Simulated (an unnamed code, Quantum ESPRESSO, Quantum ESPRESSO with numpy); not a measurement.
# Quantum ESPRESSO and the unnamed code on the carriers of Ag3SF (invented, antiperovskite type), part 3 of 4

Wanted: the same band-edge quantities of Ag3SF (invented, antiperovskite type) from two programs at one cell.

Quantum ESPRESSO 7.5 and the unnamed code; DFT PBEsol, scalar-relativistic, plane waves, GBRV ultrasoft pseudopotentials (the session's first sound run).

So far. Step 2 (Ground state, Quantum ESPRESSO): At this level the gap is 1.63 eV on the k-mesh of the self-consistent run, which can miss the band edges.

### Step 4. Effective masses, Quantum ESPRESSO

The curvature is taken from levels at small steps around each extremum, in 13 directions and at two step lengths.

bands.in

```
&control
  verbosity = 'high'
   calculation = 'bands'
   prefix = 'x'
   outdir = './tmp'
   pseudo_dir = './pseudo'
/
&system
  nbnd = 46
   ibrav = 0
   nat = 5
   ntyp = 3
   ecutwfc = 45.0
   ecutrho = 270.0
   occupations = 'smearing'
   smearing = 'mv'
   degauss = 0.02
/
&electrons
  diago_full_acc = .true.
  diago_thr_init = 1.0d-9
   conv_thr = 1.0d-12
   mixing_beta = 0.7
   electron_maxstep = 100
/
ATOMIC_SPECIES
 F      18.9984  F.upf
 S      32.0600  S.upf
 Ag    107.8682  Ag.upf
CELL_PARAMETERS angstrom
     4.643419268    0.000000000    0.000000000
     0.000000000    4.643419268    0.000000000
     0.000000000    0.000000000    4.643419268
ATOMIC_POSITIONS crystal
 F      0.000000000   0.000000000   0.000000000
 S      0.500000000   0.500000000   0.500000000
 Ag     0.500000000   0.500000000   0.000000000
 Ag     0.500000000   0.000000000   0.500000000
 Ag     0.000000000   0.500000000   0.500000000
K_POINTS crystal
 212
   0.000000000  0.000000000  0.000000000 1
   0.005912185  0.000000000  0.000000000 1
   0.000000000  0.005912185  0.000000000 1
   0.000000000  0.000000000  0.005912185 1
   0.004180546  0.004180546  0.000000000 1
   0.004180546 -0.004180546  0.000000000 1
   0.004180546  0.000000000  0.004180546 1
   0.004180546  0.000000000 -0.004180546 1
      [... 204 more points cut here ...]
```

Run with:

```
> OMP_NUM_THREADS=1 mpirun -n 4 pw.x -nk 4 -in bands.in > bands.out
```

Numbers of over 12 decimals in the logs are rounded to 6 here.

Log:

```text
[banner, memory and clock lines left out]
Program PWSCF v.7.5

     Atomic positions and unit cell read from directory:
     ./tmp/x.save/

     Message from routine setup:
     using ibrav=0 with symmetry is DISCOURAGED, use correct ibrav instead

     G-vector sticks info

     bravais-lattice index     =            0
     lattice parameter (alat)  =       8.7748  a.u.
     unit-cell volume          =     675.6321 (a.u.)^3
     number of atoms/cell      =            5
     number of atomic types    =            3
     number of electrons       =        70.00
     number of Kohn-Sham states=           46
     kinetic-energy cutoff     =      45.0000  Ry
     charge density cutoff     =     270.0000  Ry
     Exchange-correlation= SLA  PW   PSX  PSC
                           (   1   4  10   8   0   0   0)

     celldm(1)=   8.774791  celldm(2)=   0.000000  celldm(3)=   0.000000
     celldm(4)=   0.000000  celldm(5)=   0.000000  celldm(6)=   0.000000

     crystal axes: (cart. coord. in units of alat)
               a(1) = (   1.000000   0.000000   0.000000 )
               a(2) = (   0.000000   1.000000   0.000000 )
               a(3) = (   0.000000   0.000000   1.000000 )

     reciprocal axes: (cart. coord. in units 2 pi/alat)
               b(1) = (  1.000000  0.000000  0.000000 )
               b(2) = (  0.000000  1.000000  0.000000 )
               b(3) = (  0.000000  0.000000  1.000000 )

     PseudoPot. # 1 for F  read from file:
     ./pseudo/F.upf
     Pseudo is Ultrasoft, Zval =  7.0
     Using radial grid of  799 points,  4 beta functions with:
                l(1) =   0
                l(2) =   0
                l(3) =   1
                l(4) =   1
     Q(r) pseudized with  8 coefficients,  rinner =    0.950   0.950   0.950

     PseudoPot. # 2 for S  read from file:
     ./pseudo/S.upf
     Pseudo is Ultrasoft + core correction, Zval =  6.0
     Using radial grid of  907 points,  6 beta functions with:
                l(1) =   0
                l(2) =   0
                l(3) =   1
                l(4) =   1
                l(5) =   2
                l(6) =   2
     Q(r) pseudized with  8 coefficients,  rinner =    1.300   1.300   1.300
                                                       1.300   1.300

     PseudoPot. # 3 for Ag read from file:
     ./pseudo/Ag.upf
     Pseudo is Ultrasoft + core correction, Zval = 19.0
     Using radial grid of  887 points,  6 beta functions with:
                l(1) =   0
                l(2) =   0
                l(3) =   1
                l(4) =   1
                l(5) =   2
                l(6) =   2
     Q(r) pseudized with  6 coefficients,  rinner =    1.300   1.300   1.300
                                                       1.300   1.300

     atomic species   valence    mass     pseudopotential
     F                 7.00    18.99840     F ( 1.00)
     S                 6.00    32.06000     S ( 1.00)
     Ag               19.00   107.86820     Ag( 1.00)

     48 Sym. Ops., with inversion, found

   Cartesian axes

     site n.     atom                  positions (alat units)
         1        F      tau(   1) = (   0.0000000   0.0000000   0.0000000  )
         2        S      tau(   2) = (   0.5000000   0.5000000   0.5000000  )
         3        Ag     tau(   3) = (   0.5000000   0.5000000   0.0000000  )
         4        Ag     tau(   4) = (   0.5000000   0.0000000   0.5000000  )
         5        Ag     tau(   5) = (   0.0000000   0.5000000   0.5000000  )

   Crystallographic axes

     site n.     atom                  positions (cryst. coord.)
         1        F      tau(   1) = (  0.0000000  0.0000000  0.0000000  )
         2        S      tau(   2) = (  0.5000000  0.5000000  0.5000000  )
         3        Ag     tau(   3) = (  0.5000000  0.5000000  0.0000000  )
         4        Ag     tau(   4) = (  0.5000000  0.0000000  0.5000000  )
         5        Ag     tau(   5) = (  0.0000000  0.5000000  0.5000000  )

     number of k points=   212  Marzari-Vanderbilt smearing, width (Ry)=  0.0200
                       cart. coord. in units 2pi/alat
        k(    1) = (   0.0000000   0.0000000   0.0000000), wk =   0.0094340
        k(    2) = (   0.0059122   0.0000000   0.0000000), wk =   0.0094340
        k(    3) = (   0.0000000   0.0059122   0.0000000), wk =   0.0094340
        k(    4) = (   0.0000000   0.0000000   0.0059122), wk =   0.0094340
        k(    5) = (   0.0041805   0.0041805   0.0000000), wk =   0.0094340
        k(    6) = (   0.0041805  -0.0041805   0.0000000), wk =   0.0094340
        [...]

                       cryst. coord.
        k(    1) = (   0.0000000   0.0000000   0.0000000), wk =   0.0094340
        k(    2) = (   0.0059122   0.0000000   0.0000000), wk =   0.0094340
        k(    3) = (   0.0000000   0.0059122   0.0000000), wk =   0.0094340
        k(    4) = (   0.0000000   0.0000000   0.0059122), wk =   0.0094340
        k(    5) = (   0.0041805   0.0041805   0.0000000), wk =   0.0094340
        k(    6) = (   0.0041805  -0.0041805   0.0000000), wk =   0.0094340
        [...]

     Dense  grid:    50685 G-vectors     FFT dimensions: (  45,  45,  45)

     Smooth grid:    27609 G-vectors     FFT dimensions: (  40,  40,  40)

     The potential is recalculated from file :
     ./tmp/x.save/charge-density

     Starting wfcs are   47 randomized atomic wfcs

     Band Structure Calculation
     Davidson diagonalization with overlap

     Computing kpt #:     1  of    53 on this pool

     Computing kpt #:     2  of    53 on this pool

     Computing kpt #:     3  of    53 on this pool

     Computing kpt #:     4  of    53 on this pool

     Computing kpt #:     5  of    53 on this pool

     Computing kpt #:     6  of    53 on this pool

     Computing kpt #:     7  of    53 on this pool

     Computing kpt #:     8  of    53 on this pool

     Computing kpt #:     9  of    53 on this pool

     Computing kpt #:    10  of    53 on this pool

     Computing kpt #:    11  of    53 on this pool

     Computing kpt #:    12  of    53 on this pool

     Computing kpt #:    13  of    53 on this pool

     Computing kpt #:    14  of    53 on this pool

     Computing kpt #:    15  of    53 on this pool

     Computing kpt #:    16  of    53 on this pool

[...]
Computing kpt #:    46  of    53 on this pool

     Computing kpt #:    47  of    53 on this pool

     Computing kpt #:    48  of    53 on this pool

     Computing kpt #:    49  of    53 on this pool

     Computing kpt #:    50  of    53 on this pool

     Computing kpt #:    51  of    53 on this pool

     Computing kpt #:    52  of    53 on this pool

     Computing kpt #:    53  of    53 on this pool

     ethr =  1.00E-09,  avg # of iterations = 31.0

     End of band structure calculation

          k = 0.0000 0.0000 0.0000 (  3407 PWs)   bands (ev):

   -82.5468 -82.5443 -82.5443 -46.2637 -46.2637 -46.2637 -45.9789 -45.9789
   -45.9789 -45.9766 -45.9766 -45.9766 -10.9273  -6.2963   3.8470   3.8470
     3.8470   4.3383   4.3383   4.3383   4.5146   4.5146   4.7661   4.7661
     5.0517   5.4166   5.4166   5.4166   5.6761   5.6761   5.6761   5.8580
     7.3088   7.3088   7.3088   9.7714  11.8813  11.8813  15.9186  15.9186
    15.9186  18.1026  18.1026  18.1026  19.5420  19.5420

          k = 0.0059 0.0000 0.0000 (  3407 PWs)   bands (ev):

   -82.5468 -82.5443 -82.5443 -46.2637 -46.2637 -46.2637 -45.9789 -45.9789
   -45.9789 -45.9766 -45.9766 -45.9766 -10.9273  -6.2962   3.8466   3.8466
     3.8470   4.3268   4.3385   4.3385   4.5146   4.5255   4.7661   4.7662
     5.0518   5.4166   5.4166   5.4166   5.6761   5.6764   5.6764   5.8579
     7.3088   7.3088   7.3088   9.7720  11.8814  11.8814  15.9185  15.9185
    15.9186  18.1006  18.1006  18.1008  19.5420  19.5444

          k = 0.0000 0.0059 0.0000 (  3407 PWs)   bands (ev):

   -82.5468 -82.5443 -82.5443 -46.2637 -46.2637 -46.2637 -45.9789 -45.9789
   -45.9789 -45.9766 -45.9766 -45.9766 -10.9273  -6.2962   3.8466   3.8466
     3.8470   4.3268   4.3385   4.3385   4.5146   4.5255   4.7661   4.7662
     5.0518   5.4166   5.4166   5.4166   5.6761   5.6764   5.6764   5.8579
     7.3088   7.3088   7.3088   9.7720  11.8814  11.8814  15.9185  15.9185
    15.9186  18.1006  18.1006  18.1008  19.5420  19.5444

          k = 0.0000 0.0000 0.0059 (  3407 PWs)   bands (ev):

   -82.5468 -82.5443 -82.5443 -46.2637 -46.2637 -46.2637 -45.9789 -45.9789
   -45.9789 -45.9766 -45.9766 -45.9766 -10.9273  -6.2962   3.8466   3.8466
     3.8470   4.3268   4.3385   4.3385   4.5146   4.5255   4.7661   4.7662
     5.0518   5.4166   5.4166   5.4166   5.6761   5.6764   5.6764   5.8579
     7.3088   7.3088   7.3088   9.7720  11.8814  11.8814  15.9185  15.9185
    15.9186  18.1006  18.1006  18.1008  19.5420  19.5444

     [... levels at further points cut ...]
          k = 0.0341-0.5341-0.5341 (  3449 PWs)   bands (ev):

   -82.5453 -82.5451 -82.5450 -46.2760 -46.2631 -46.2519 -45.9875 -45.9793
   -45.9792 -45.9772 -45.9772 -45.9690 -10.9196  -5.5707   1.2203   1.2262
     2.7273   4.6032   4.6171   4.7243   4.7405   4.9330   5.1057   5.1230
     5.1524   5.1671   5.2798   5.3456   5.5864   6.5930   6.6120   7.2772
     7.5667   8.1083   8.1354  10.6641  10.7934  14.4223  14.4337  14.9987
    14.9996  17.2788  17.4641  18.7066  18.7692  19.9855

     XML data file, pseudopotentials, collected wavefunctions
```

This step gave:

```
gap                             : 1.626 eV
least direct gap at the extrema : 2.432 eV
```

Principal masses from central differences at 0.008 and 0.03 1/Å; none where several bands meet, where no mass tensor could be fitted or where the gap at the point is too small for a parabola; 0.04 and 0.08 1/Å away from Γ, extrapolated to zero step, since the plane-wave count jumps with k. Band extrema:

| band | point | k1 | k2 | k3 | valleys in the zone | degeneracy | E - E_VBM (eV) | direct gap there (eV) | m1 (m_e) | m2 (m_e) | m3 (m_e) | DOS mass of one valley (m_e) | conductivity mass (m_e) | non-parabolicity (1/eV) |
| --- | --- | --- | --- | --- | --- | --- | --- | --- | --- | --- | --- | --- | --- | --- |
| conduction | Γ | 0 | 0 | 0 | 1 | 1 | 1.626 | 2.463 | 0.394 | 0.394 | 0.394 | 0.394 | 0.394 | - |
| conduction | X | 0 | 0 | -0.5 | 3 | 1 | 2.396 | 3.089 | 0.499 | 0.499 | 23.1 | 1.79 | 0.74 | - |
| conduction | M | 0 | -0.5 | -0.5 | 3 | 1 | 2.432 | 2.432 | 0.207 | 0.207 | 0.72 | 0.314 | 0.272 | - |
| valence | M | 0 | -0.5 | -0.5 | 3 | 2 | 0 | 2.432 | - | - | - | - | - | - |

Cartesian directions of the cell. Directional masses, by row:

| band | point | branch from the edge | offset from the edge (eV) | m along 100 (m_e) | m along 010 (m_e) | m along 001 (m_e) | m along 110 (m_e) | m along 101 (m_e) | m along 011 (m_e) | m along 111 (m_e) |
| --- | --- | --- | --- | --- | --- | --- | --- | --- | --- | --- |
| conduction | Γ | 1 | 0 | 0.394 | 0.394 | 0.394 | 0.394 | 0.394 | 0.394 | 0.394 |
| conduction | X | 1 | 0 | 0.498 | 0.498 | 22.7 | 0.499 | 0.977 | 0.977 | 0.74 |
| conduction | M | 1 | 0 | 0.72 | 0.207 | 0.207 | 0.322 | 0.322 | 0.207 | 0.272 |
| valence | M | 1 | 0 | 16.2 | 1.82 | 1.82 | 3.27 | 3.27 | 1.8 | 2.56 |
| valence | M | 2 | 0 | 16.2 | 0.418 | 0.418 | 0.815 | 0.815 | 0.419 | 0.621 |

The refined gap is 1.626 eV, within a few meV of the value on the ground-state mesh.

### Step 5. Transport from the interpolated bands, Quantum ESPRESSO

Boltzmann transport with one relaxation time: doping only moves the chemical potential, and τ drops out of the Seebeck and Hall coefficients.

This step: DFT PBEsol, scalar-relativistic, plane waves, GBRV ultrasoft pseudopotentials (Quantum ESPRESSO with numpy post-processing).

This step gave:

| Quantity | Value |
| --- | --- |
| hole density-of-states mass at 300 K | 12.1 m_e, all valleys |
| electron density-of-states mass at 300 K | 0.407 m_e, all valleys; rough where light |
| gap used | 1.626 eV |

Mean of the diagonal. Table of Seebeck coefficient by n-type doping:

| n-type doping (cm^-3) | 300 K (μV/K) | 600 K (μV/K) | 900 K (μV/K) |
| --- | --- | --- | --- |
| 1.0e17 | -574 | -664 | -713 |
| 1.0e18 | -377 | -466 | -520 |
| 3.0e18 | -284 | -372 | -426 |
| 1.0e19 | -188 | -271 | -323 |
| 3.0e19 | -113 | -184 | -234 |
| 1.0e20 | -55.2 | -104 | -145 |
| 3.0e20 | -28.3 | -56.3 | -85.7 |
| 1.0e21 | -17.5 | -41.5 | -68.3 |

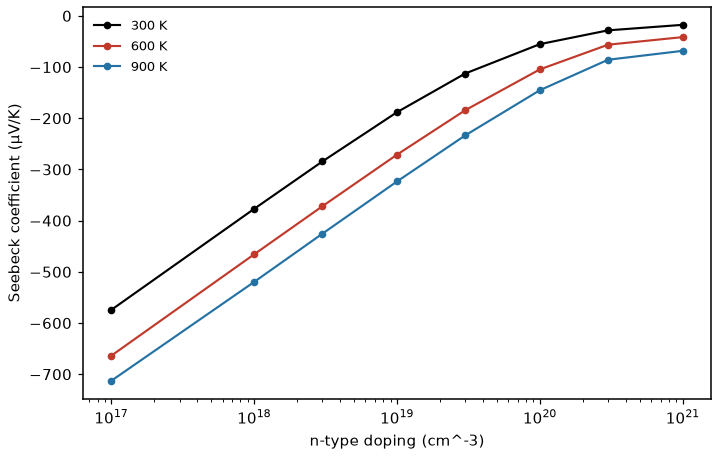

Seebeck coefficient, plotted against n-type doping.

Mean of the diagonal. Table of Seebeck coefficient by p-type doping:

| p-type doping (cm^-3) | 300 K (μV/K) | 600 K (μV/K) | 900 K (μV/K) |
| --- | --- | --- | --- |
| 1.0e17 | 999 | 1061 | 934 |
| 1.0e18 | 800 | 862 | 890 |
| 3.0e18 | 706 | 768 | 797 |
| 1.0e19 | 602 | 664 | 694 |
| 3.0e19 | 508 | 569 | 599 |
| 1.0e20 | 404 | 465 | 495 |
| 3.0e20 | 311 | 371 | 400 |
| 1.0e21 | 210 | 267 | 296 |

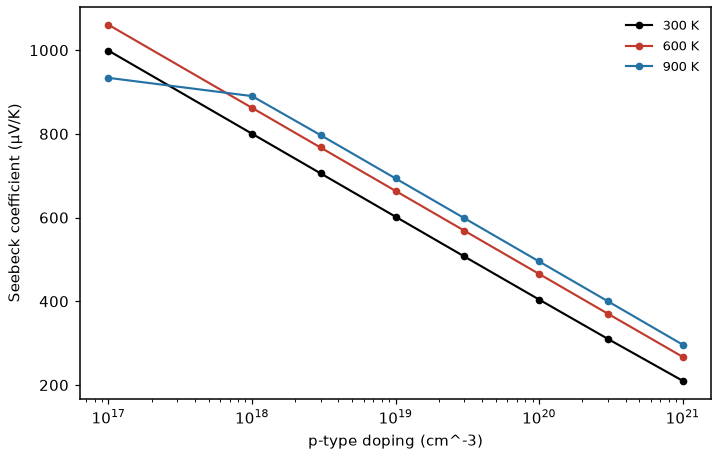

Seebeck coefficient against p-type doping.

Settings: bands on 12×12×12 points, 599 star functions (5 a point), sums on 77×77×77; no shift of the gap.

### Step 6. Deformation potentials, Quantum ESPRESSO

Levels of different cells share no zero. Differences between bands need none; single edges are taken against the potential at the nuclei and a deep semicore band.

This step gave:

```yaml
bulk_modulus: 64.9 GPa
conduction_volume_potential: -7.45 eV, from the deepest semicore band
valence_volume_potential: -2.487 eV, from the deepest semicore band
c11: 149.3 GPa
c12: 22.7 GPa
c44: -6.6 GPa
effective_acoustic_potentials: 7.45 eV, electrons, as the scattering model takes them: the volume part, with a shear part where a uniaxial potential or b and d were obtained; below cubic symmetry the r.m.s. over the strain directions that were run, each counted once
volume_deformation_potential_of_the_gap: -4.963 eV, dE_gap/dlnV
pressure_coefficient_of_the_gap: 76.5 meV/GPa
```

Central differences at +-0.01; hydro per unit volume strain; trig: xy = yz = xz; mean over a degenerate set; potential at the nuclei: smooth potential under a Gaussian of 0.2 Å, mean over atoms; neither reference gives absolute potentials. Deformation, by row:

| strain | band | point | kx (Å⁻¹) | ky (Å⁻¹) | kz (Å⁻¹) | dE/d(strain), from the electrostatic potential at the nuclei (eV) | the same from the deepest semicore band (eV) | lowest branch less the mean (eV) | highest branch less the mean (eV) |
| --- | --- | --- | --- | --- | --- | --- | --- | --- | --- |
| hydro | conduction | Γ | 0 | 0 | 0 | -7.033 | -7.45 | - | - |
| hydro | valence | M | 0 | -0.677 | -0.677 | -2.07 | -2.487 | 0 | 0 |
| zz | conduction | Γ | 0 | 0 | 0 | -7.03 | -8.779 | - | - |
| zz | valence | M | 0 | -0.677 | -0.677 | -2.084 | -3.833 | -1.419 | 1.419 |
| zz | valence | M | -0.677 | -0.677 | 0 | -2.052 | -3.801 | 0 | 0 |
| trig | conduction | Γ | 0 | 0 | 0 | 0.002 | 0.002 | - | - |
| trig | valence | M | 0 | -0.677 | -0.677 | -0.001 | -0.001 | -1.453 | 1.453 |

One per cent more volume, by uniform scaling, moves the gap of 1.63 eV by -50 meV.

### Step 7. Bands over the whole zone, the unnamed code

This step: DFT PBEsol, scalar-relativistic, plane waves, PAW (unnamed code).

input.yaml

```yaml
crystal:
  lattice:
    - [4.643419268, 0.0, 0.0]
    - [0.0, 4.643419268, 0.0]
    - [0.0, 0.0, 4.643419268]
  atoms:
    - { symbol: F, position: [0.0, 0.0, 0.0] }
    - { symbol: S, position: [0.5, 0.5, 0.5] }
    - { symbol: Ag, position: [0.5, 0.5, 0.0] }
    - { symbol: Ag, position: [0.5, 0.0, 0.5] }
    - { symbol: Ag, position: [0.0, 0.5, 0.5] }
kpoints:
  mp_grid: { grid: [6, 6, 6] }
  band_path:
    path:
      - [[0.0, 0.0, 0.0], [0.0, 0.5, 0.0], [0.5, 0.5, 0.0], [0.0, 0.0, 0.0], [0.5, 0.5, 0.5], [0.0, 0.5, 0.0]]
      - [[0.5, 0.5, 0.5], [0.5, 0.5, 0.0]]
    npoints: 8
hamiltonian:
  xc: pbesol
scf:
  occupations: { method: gaussian, width: 0.01 }
  n_extra_bands: 11
output:
  eigenvalues: true
  boltztrap: { nscf_kmesh: [12, 12, 12] }
checkpoint:
  read: start.run
  write: ck
  compress: false
  write_wavefunctions: false
  write_every: 100000
```

Run with:

```
> dft run input.yaml --threads 4 --pin off --max-ram 9216MiB --backend cpu --events-out ev --progress --plain --runs-dir out
```

Log:

```text
Warning: checkpoint.read: basis.xc_grid differs: saved 2, current 1 (points along each axis for each point of the dense box; where the key is left out runs that use forces, runs that use the stress, dielectric runs by a finite field, finite-displacement phonons, runs of phonons.displacement_patterns under a GGA or a meta-GGA, phonons by method: dfpt, dielectric runs by the response, runs on support functions, runs on [...]
[...]
--- Band table (eV; the first three rows and the last of 20) ---
  k-point 0: bands = [... 31 lower, 5.8603, 7.3017, 7.3017, 7.3017, 9.7720, 11.8812, 11.8812, 15.8964, ... 7 higher]
  k-point 1: bands = [... 31 lower, 5.8750, 7.3069, 7.3414, 7.3414, 10.1644, 11.9449, 12.0516, 15.7857, ... 7 higher]
  k-point 2: bands = [... 31 lower, 6.2784, 7.3104, 7.4144, 7.4144, 10.5175, 12.1016, 12.8957, 15.3890, ... 7 higher]
  k-point 19: bands = [... 31 lower, 6.8946, 8.1104, 8.1104, 8.1104, 11.4662, 11.4662, 11.4662, 15.9632, ... 7 higher]
[key lines of the parts left out:]
SCF converged after 3 iterations
Free energy (F): -24250.195711 eV
Fermi energy:    8.955508 eV
```

The job ended after 6.2 s (4 threads; peak memory 0.46 GiB).

Numbers from this step:

* free energy: -24250.1957 eV
* energy per atom: -4850.0391 eV
* gap on the ground-state mesh: 1.633 eV
* direct gap on the ground-state mesh: 2.434 eV

The electronic bands at the labelled points (eV, zero at the Fermi level of the run; v1 is the highest filled band, c1 the lowest empty one):

| point | v4 | v3 | v2 | v1 | c1 | c2 | c3 | c4 |
| --- | --- | --- | --- | --- | --- | --- | --- | --- |
| Γ | -3.10 | -1.65 | -1.65 | -1.65 | 0.82 | 2.93 | 2.93 | 6.94 |
| X | -2.48 | -1.65 | -1.51 | -1.51 | 1.58 | 3.25 | 4.49 | 6.16 |
| M | -1.69 | -1.38 | -0.82 | -0.82 | 1.62 | 1.78 | 5.64 | 5.64 |
| Γ | -3.10 | -1.65 | -1.65 | -1.65 | 0.82 | 2.93 | 2.93 | 6.94 |
| R | -2.06 | -0.84 | -0.84 | -0.84 | 2.51 | 2.51 | 2.51 | 7.01 |
| X | -2.48 | -1.65 | -1.51 | -1.51 | 1.58 | 3.25 | 4.49 | 6.16 |
| jump to R | -2.06 | -0.84 | -0.84 | -0.84 | 2.51 | 2.51 | 2.51 | 7.01 |
| M | -1.69 | -1.38 | -0.82 | -0.82 | 1.62 | 1.78 | 5.64 | 5.64 |

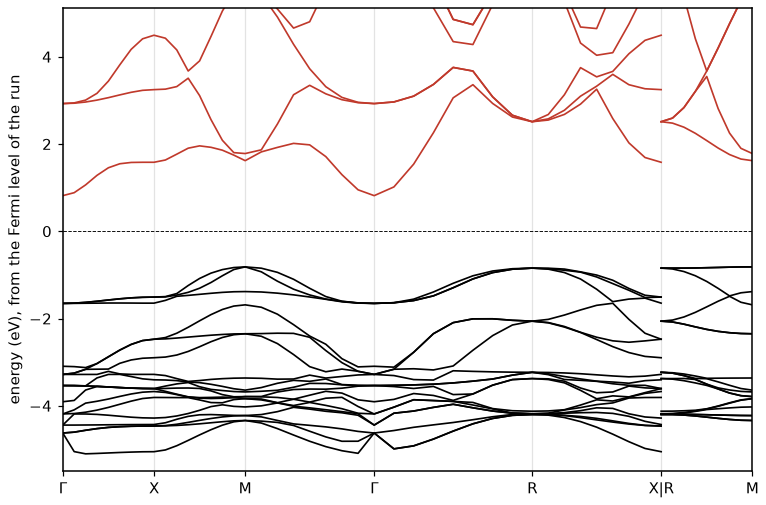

Electronic bands along the path; lines of filled and empty bands in two colours.

The path shows an indirect gap of 1.63 eV (valence top at M, conduction bottom at Γ). The least direct gap is 2.44 eV.

[end of part 3 of 4]

[Launcher and loader lines and one remark on files are left out of these logs.]

[Logs are printed without paths, hosts, clocks, repeated set-up lines and the standing remarks that a program may print on its own settings, such as how far it seeks lower states.]

[Hosts, paths, dates, database ids (printed as entryN), source tags and the programs' standing remarks are cut or masked in the printed files.]
